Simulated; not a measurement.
# Ionisation potential and electron affinity of InSe/InSe (GaSe type bilayer), part 2 of 2

Wanted: ionisation potential and electron affinity of InSe/InSe (GaSe type bilayer) from density functionals and G0W0.

Density functionals and G0W0, plane waves, PAW, Coulomb interaction cut off across the vacuum. Known limits of the many-body steps: not at the basis limit; coarse mesh for a sheet; no spin-orbit coupling.

So far. Step 2 (PBEsol, 6×6×1 mesh): The gap is indirect, with the least direct gap 0.06 eV higher. Step 3 (HSE06, 6×6×1 mesh): The gap stands +0.85 eV against PBEsol.

## Step 4: G0W0@PBEsol, 520 bands, 6×6×1 mesh

Now the one-shot GW correction: screening in the RPA, then the self-energy of the levels asked for. This step takes PAW set soft_1 files.

This step: G0W0 on PBEsol, plane waves, PAW; PAW set soft_1.

Contents of input.yaml:

```yaml
crystal:
  lattice:
    - [3.9470669109, 0.0, 0.0]
    - [-1.9735334554, 3.4182602153, 0.0]
    - [0.0, 0.0, 51.7]
  atoms:
    - { symbol: In, position: [0.3333333333, 0.6666666667, 0.4407504161] }
    - { symbol: In, position: [0.3333333333, 0.6666666667, 0.3875115262] }
    - { symbol: Se, position: [0.6666666667, 0.3333333333, 0.4659187991] }
    - { symbol: Se, position: [0.6666666667, 0.3333333333, 0.3623337815] }
    - { symbol: In, position: [0.3333333333, 0.6666666667, 0.6124884738] }
    - { symbol: In, position: [0.3333333333, 0.6666666667, 0.5592495839] }
    - { symbol: Se, position: [0.6666666667, 0.3333333333, 0.6376662185] }
    - { symbol: Se, position: [0.6666666667, 0.3333333333, 0.5340812009] }
  periodic: [true, true, false]
kpoints:
  mp_grid: { grid: [6, 6, 1] }
hamiltonian:
  xc: pbesol
  pseudopotentials: { kind: paw, paw: { folder: soft_1 }, xc_functional: pbe }
scf:
  occupations: { method: fixed }
gw:
  n_empty_bands: 462
  ecut_chi: 44
  qp_bands: [v2, c2]
  qp_kpoints: band_edges
  screening: { model: contour_deformation }
```

Launch:

```sh
$ dft run input.yaml --threads 2 --pin off --max-ram 92160MiB --backend cuda --events-out ev --progress --plain --runs-dir out --devices 1 --max-vram 13GiB
```

Numbers of over 12 decimals in the logs are rounded to 6 here.

The program printed:

```text
GPUs: using 1 of 1 available (devices: 1).
[...]
GPU FFT provider: cuFFT
GPU libraries: cuBLAS 13.8.2, cuFFT 12.4.0, cuSOLVER 12.3.4
Crystal: 8 atoms, lattice volume = 697.542 Å³
Basis set: ecut = 420 eV, 13793 PW (Γ)
Bands: 70, of which v1, the nominal top of the filled ones, is band 58 counted from 1 (57 counted from 0)
Symmetry: 12 space group operations
[...]
k-points: 7 of 36 (time reversal used)
[...]
1    60     -3.0522   -10.8278    -3.1513   -14.8906  0.7666    -2.1099    -2.1406  root
[...]
6    57     -7.1117   -15.0393     1.5728   -13.1161  0.7539    -7.4653    -7.4621  root
     6    58     -6.9870   -16.9434     2.1978   -14.4389  0.7344    -7.2965    -7.2937  root
     6    59     -3.6737    -6.9861    -3.0467   -10.4864  0.7796    -3.2160    -3.2202  root
     6    60     -3.4880    -7.3149    -3.0756   -10.8771  0.7756    -2.9963    -3.0015  root
[key lines of the parts left out:]
SCF converged after 10 iterations
Free energy (F): -43802.459913 eV
Fermi energy:    -5.728857 eV
```

Run time: 56 s. Hardware: 1 × NVIDIA H100 80GB HBM3 (shared by 6 runs) with 2 threads of AMD EPYC 7R13 (Zen 3), shared host; peak memory 2.5 GiB; 79 s of CPU time.

This step gave:

```yaml
bands_summed: 520
plane_waves_in_the_screening_matrix: 451
g0w0_gap_on_the_mesh: 2.268 eV
k_of_the_valence_top: 0, 0.1667, 0
k_of_the_conduction_bottom: 0, 0, 0
starting_gap_on_the_mesh: 1.331 eV
least_direct_g0w0_gap_on_the_computed_points: 2.308 eV
```

The gap on the mesh goes from 1.33 eV to 2.27 eV, a correction of +0.94 eV. Between the two edge states, bare exchange in place of the xc potential would open the gap by 5.12 eV, and correlation takes back 4.19 eV.

## Step 5: G0W0@PBEsol, 1191 bands, 6×6×1 mesh

Bands and screening cutoff are moved together, since each hides the error of the other.

Edit input.yaml of step 4 so:

```diff
@@ -22,5 +22,6 @@
   occupations: { method: fixed }
+  convergence: { dr2_threshold: 1.0e-10 }
 gw:
-  n_empty_bands: 462
-  ecut_chi: 44
+  n_empty_bands: 1133
+  ecut_chi: 80.0
   qp_bands: [v2, c2]
```

The program printed:

```text
GPUs: using 1 of 1 available (devices: 1).
[...]
GPU FFT provider: cuFFT
GPU libraries: cuBLAS 13.8.2, cuFFT 12.4.0, cuSOLVER 12.3.4
Crystal: 8 atoms, lattice volume = 697.542 Å³
Basis set: ecut = 420 eV, 13793 PW (Γ)
Bands: 70, of which v1, the nominal top of the filled ones, is band 58 counted from 1 (57 counted from 0)
Symmetry: 12 space group operations
[...]
k-points: 7 of 36 (time reversal used)
[...]
4    60     -2.7427    -7.8274    -3.5291   -11.8011  0.7703    -2.2932    -2.2981  root *
     6    57     -7.1118   -15.0393     1.3126   -13.1161  0.7513    -7.7321    -7.7223  root
     6    58     -6.9870   -16.9434     1.9364   -14.4389  0.7295    -7.5654    -7.5550  root
     6    59     -3.6737    -6.9861    -3.1835   -10.4863  0.7786    -3.3551    -3.3570  root
     6    60     -3.4881    -7.3149    -3.2203   -10.8770  0.7744    -3.1438    -3.1462  root
[key lines of the parts left out:]
SCF converged after 12 iterations
Free energy (F): -43802.459913 eV
Fermi energy:    -5.728872 eV
```

Elapsed: 2.2 min, on 1 × NVIDIA H100 80GB HBM3 (shared by 6 runs) with 2 threads; peak memory 5 GiB.

This step gave:

| Item | Value |
| --- | --- |
| bands summed | 1191 |
| plane waves in the screening matrix | 1089 |
| G0W0 gap on the mesh | 2.305 eV |
| k of the valence top | 0, 0.1667, 0 |
| k of the conduction bottom | 0, 0, 0 |
| starting gap on the mesh | 1.331 eV |
| least direct G0W0 gap on the computed points | 2.330 eV |

Against the run with 6×6×1 mesh, 462 empty bands, screening to 44 eV, PAW set soft_1 files, the gap moves by +0.04 eV.

## Step 6: Edges on one scale

Energies in eV below the vacuum level of the top face. Times are wall times on 1 × NVIDIA H100 80GB HBM3 (shared by 6 runs) with 2 threads of AMD EPYC 7R13 (Zen 3), shared host, good to a factor of about two.

```
                  level   mesh  ionisation potential  electron affinity  difference     time
                 PBEsol  6×6×1                  5.72               4.40        1.33      9 s
                  HSE06  6×6×1                  6.22               4.04        2.18     89 s
 G0W0@PBEsol, 520 bands  6×6×1                  5.95               3.69        2.27     56 s
G0W0@PBEsol, 1191 bands  6×6×1                  6.24               3.93        2.31  2.2 min
```

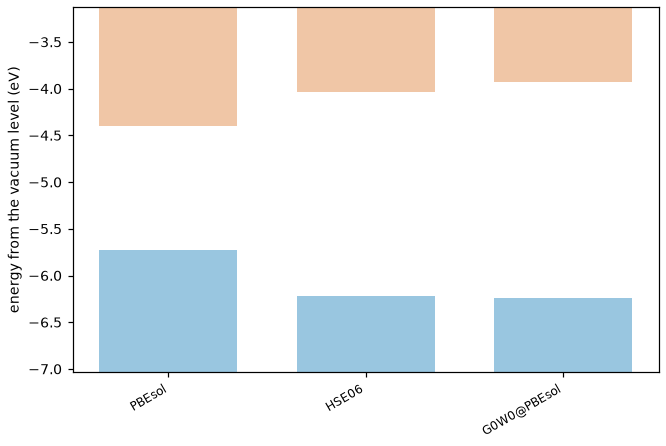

Valence (lower) and conduction (upper) bands against the vacuum level.

## Step 7: Results

| Property | Result |
| --- | --- |
| PBEsol | IP 5.72 eV, EA 4.40 eV |
| HSE06 | IP 6.22 eV, EA 4.04 eV |
| G0W0@PBEsol, 1191 bands (short of the band limit) | IP 6.24 eV, EA 3.93 eV |
| estimated G0W0 limit | IP 6.45 eV, EA 4.12 eV |
| known limits | not at the basis limit; coarse mesh for a sheet; no spin-orbit coupling |

In words: From 520 to 1191 bands the ionisation potential grows by +0.28 eV while the gap changes by +0.04 eV. A line in one over the bands estimates limits of 6.45 eV and 4.12 eV. Against PBEsol, G0W0 at that limit moves the valence edge by −0.73 eV and the conduction edge by +0.28 eV. Absolute G0W0 levels, the valence edge above all, usually converge more slowly with bands than the gap, and all values hold for this one mesh. The mesh in the plane is coarse for a sheet; gap and any exciton binding can still move on denser ones. The many-body steps are scalar-relativistic: spin-orbit coupling is not in them.

[Paths, hosts, dates, memory and timing lines, banners, echoed tables and standing remarks are left out of the program output.]

[Logs are printed without paths, hosts, clocks, repeated set-up lines and the standing remarks that a program may print on its own settings, such as how far it seeks lower states.]

[Runs of the session that timed out or met a known fault of the program may be left out.]

[Cells called generated may have been cut or substituted from an entry of the Crystallography Open Database or the Materials Project.]

[Hosts, paths, dates, database ids (printed as entryN), source tags and the programs' standing remarks are cut or masked in the printed files.]
